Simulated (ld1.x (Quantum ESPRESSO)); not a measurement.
# Pseudopotential generation for neodymium: TM, LDA (PZ)

Task: generate the file, and judge it by its errors in other configurations, its logarithmic derivatives, its ghosts and its cutoff.

Program: ld1.x (Quantum ESPRESSO) 7.5. Reference atom: LDA (PZ), scalar-relativistic, spherical and spin-unpolarised. All values are calculated.

## 1. The design

Typed settings, in words:

```
element                        : neodymium (Nd, Z = 60)
type                           : norm-conserving Troullier–Martins (Kleinman–Bylander form)
frozen core                    : [Kr] 4d10
valence charge                 : 14
reference configuration        : 4f4 5s2 5p6 5d0.5 6s1.5 6p0
partial waves                  : 5p (bound): rc 1.80 bohr; 5d (bound): rc 3.55 bohr; 4f (bound): rc 1.72 bohr; 5s (bound): rc 1.60 bohr
occupied shells without a wave : 6s
local potential                : the s channel
core correction                : Bessel-smoothed model core inside 1.25 bohr
```

## 2. The generation run

The input, Nd.in:

```
 &input
   title='Nd', zed=60., rel=1, dft='PZ', iswitch=3,
   config='[Xe] 4f4 5d0.5 6s1.5 6p0',
   nld=4, rlderiv=3.85, eminld=-5.0, emaxld=5.0, deld=0.02
 /
 &inputp
   pseudotype=2, tm=.true., lloc=0,
   nlcc=.true., new_core_ps=.true., rcore=1.25,
   file_pseudopw='Nd.UPF', file_wfcaegen='ae.wfc', file_wfcncgen='nc.wfc', file_beta='beta', file_chi='chi'
 /
4
5P  2  1   6.00   0.00  1.80  1.80  0.0
5D  3  2   0.50   0.00  3.55  3.55  0.0
4F  4  3   4.00   0.00  1.72  1.72  0.0
5S  1  0   2.00   0.00  1.60  1.60  0.0
 &test
   configts(1)='4f4 5s2 5p6 5d0.5 6s1.5 6p0'
 /
```

The run is started by

```sh
$ ld1.x < Nd.in > Nd.out
```

Output in Nd.out (without the banner and most projector matrices):

```text
     Program LD1 v.7.5
     --------------------------- All-electron run ----------------------------

     Nd
     scalar relativistic calculation

     atomic number is 60.00
     dft =PZ   lsd =0 sic =0 latt =0  beta=0.20 tr2=1.0E-14
     Exchange-correlation= PZ
                           (   1   1   0   0   0   0   0)
     mesh =1257 r(mesh) = 100.04854 a.u. xmin = -7.00 dx = 0.01250
     1 Ry =  13.60569312 eV, c = 137.03599908

     n l     nl                  e(Ry)          e(Ha)          e(eV)
     1 0     1S 1( 2.00)     -3186.8921     -1593.4461    -43359.8760
     2 0     2S 1( 2.00)      -515.4996      -257.7498     -7013.7290
     2 1     2P 1( 6.00)      -461.0372      -230.5186     -6272.7312
     3 0     3S 1( 2.00)      -111.7684       -55.8842     -1520.6865
     3 1     3P 1( 6.00)       -94.5918       -47.2959     -1286.9866
     4 0     4S 1( 2.00)       -22.1578       -11.0789      -301.4727
     4 1     4P 1( 6.00)       -16.5276        -8.2638      -224.8693
     3 2     3D 1(10.00)       -70.7040       -35.3520      -961.9773
     5 0     5S 1( 2.00)        -2.9337        -1.4668       -39.9147
     5 1     5P 1( 6.00)        -1.5832        -0.7916       -21.5403
     4 2     4D 1(10.00)        -8.5232        -4.2616      -115.9643
     4 3     4F 1( 4.00)        -0.0979        -0.0490        -1.3323
     5 2     5D 1( 0.50)        -0.1245        -0.0623        -1.6941
     6 0     6S 1( 1.50)        -0.2514        -0.1257        -3.4210
     6 1     6P 1( 0.00)        -0.0861        -0.0431        -1.1718

     final scf error:  6.7E-16 reached in  46 iterations

     Etot =  -19234.136949 Ry,   -9617.068474 Ha, -261693.764809 eV

     Ekin =   20467.305539 Ry,   10233.652770 Ha,  278471.878220 eV
     Encl =  -46731.718031 Ry,  -23365.859016 Ha, -635817.414644 eV
     Eh   =    7460.754667 Ry,    3730.377333 Ha,  101508.738462 eV
     Exc  =    -430.479123 Ry,    -215.239562 Ha,   -5856.966848 eV

     normalization and overlap integrals

     s(1S/1S) =  1.000000  <r> =   0.0236  <r2> =    0.0008  r(max) =   0.0151
     s(2S/2S) =  1.000000  <r> =   0.1010  <r2> =    0.0120  r(max) =   0.0857
     s(2P/2P) =  1.000000  <r> =   0.0888  <r2> =    0.0096  r(max) =   0.0693
     s(3S/3S) =  1.000000  <r> =   0.2667  <r2> =    0.0812  r(max) =   0.2449
     s(3P/3P) =  1.000000  <r> =   0.2647  <r2> =    0.0812  r(max) =   0.2389
     s(4S/4S) =  1.000000  <r> =   0.6076  <r2> =    0.4167  r(max) =   0.5659
     s(4P/4P) =  1.000000  <r> =   0.6435  <r2> =    0.4711  r(max) =   0.5875
     s(3D/3D) =  1.000000  <r> =   0.2418  <r2> =    0.0689  r(max) =   0.1956
     s(5S/5S) =  1.000000  <r> =   1.4725  <r2> =    2.4422  r(max) =   1.3240
     s(5P/5P) =  1.000000  <r> =   1.7356  <r2> =    3.4320  r(max) =   1.5003
     s(4D/4D) =  1.000000  <r> =   0.7073  <r2> =    0.5810  r(max) =   0.6176
     s(4F/4F) =  1.000002  <r> =   1.1404  <r2> =    1.9108  r(max) =   0.6657
     s(5D/5D) =  1.000000  <r> =   3.4435  <r2> =   14.8773  r(max) =   2.2948
     s(6S/6S) =  1.000000  <r> =   4.4569  <r2> =   22.5923  r(max) =   3.7835
     s(6P/6P) =  1.000000  <r> =   6.2351  <r2> =   44.6420  r(max) =   5.1715

     ------------------------ End of All-electron run ------------------------

     --------------------- Generating NC pseudopotential ---------------------

      Generating local pot.: lloc=0, matching radius rcloc =   1.6000

      Computing core charge for nlcc:

       r > 1.26 : true rho core
      Core charge pseudized with two Bessel functions
      Integrated core pseudo-charge :  14.00

      Wfc   5P  rcut= 1.787  Using Troullier-Martins method

      Wfc   5D  rcut= 3.510  Using Troullier-Martins method

      Wfc   4F  rcut= 1.700  Using Troullier-Martins method

     ------------------- End of pseudopotential generation -------------------

     [... the all-electron block is printed once more ...]


     Computing logarithmic derivative in   3.85521

       Warning: n=3, l=1 expected 1 nodes, found 0
       Setting wfc to zero for this iteration
       (This warning will only be printed once per wavefunction)

     Computing logarithmic derivative in   3.85521
     Computing the partial wave expansion
       no projector for channel:   0
     R is outside the sphere for l=    1 j= 0.00
     R is outside the sphere for l=    2 j= 0.00
     R is outside the sphere for l=    3 j= 0.00

     ---------------------- Testing the pseudopotential ----------------------

     Nd
     scalar relativistic calculation

     atomic number is 60.00   valence charge is 14.00
     dft =PZ   lsd =0 sic =0 latt =0  beta=0.20 tr2=1.0E-14
     mesh =1257 r(mesh) = 100.04854 xmin = -7.00 dx = 0.01250

     n l     nl             e AE (Ry)        e PS (Ry)    De AE-PS (Ry)
     4 3     4F   1( 4.00)       -0.09792       -0.09792       -0.00000
     1 0     5S   1( 2.00)       -2.93368       -2.93370        0.00002
     2 1     5P   1( 6.00)       -1.58318       -1.58319        0.00001
     3 2     5D   1( 0.50)       -0.12452       -0.12452       -0.00000
     2 0     6S   1( 1.50)       -0.25144       -0.25516        0.00372
     3 1     6P   1( 0.00)       -0.08613       -0.08613        0.00000

     eps = 4.6E-15  iter = 15

     Etot =  -19234.136949 Ry,   -9617.068474 Ha, -261693.764809 eV
     Etotps =  -141.368869 Ry,     -70.684434 Ha,   -1923.421447 eV

     Ekin =      87.633709 Ry,      43.816854 Ha,    1192.317347 eV
     Encl =    -221.226953 Ry,    -110.613477 Ha,   -3009.946038 eV
     Ehrt =     100.052623 Ry,      50.026311 Ha,    1361.285284 eV
     Ecxc =     -46.539341 Ry,     -23.269670 Ha,    -633.199990 eV
     (Ecc =     -27.766158 Ry,     -13.883079 Ha,    -377.777831 eV)
     Epseu=     -61.288906 Ry,     -30.644453 Ha,    -833.878049 eV

     ---------------------- End of pseudopotential test ----------------------
```

Wall time 4.3 s (1 thread, shared host). This counts the later configuration tests of the new file too.

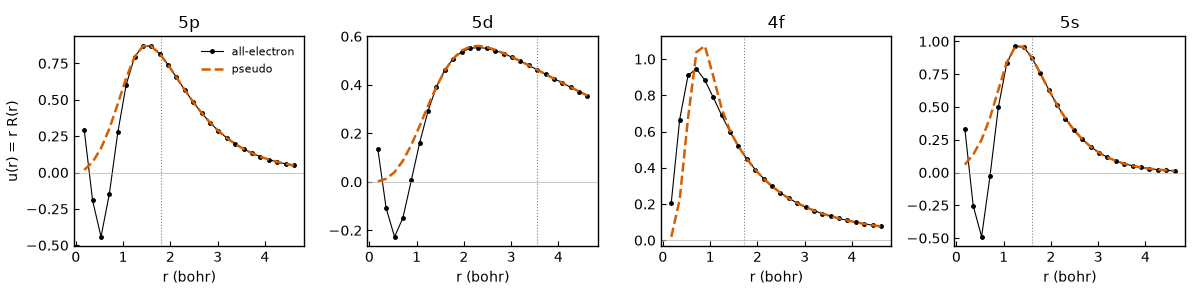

All-electron and pseudo partial waves (5p, 5d, 4f, 5s), with the matching radii dotted. The curves join 26 sampled radii, too few to resolve the innermost nodes.

[end of part 1 of 2]
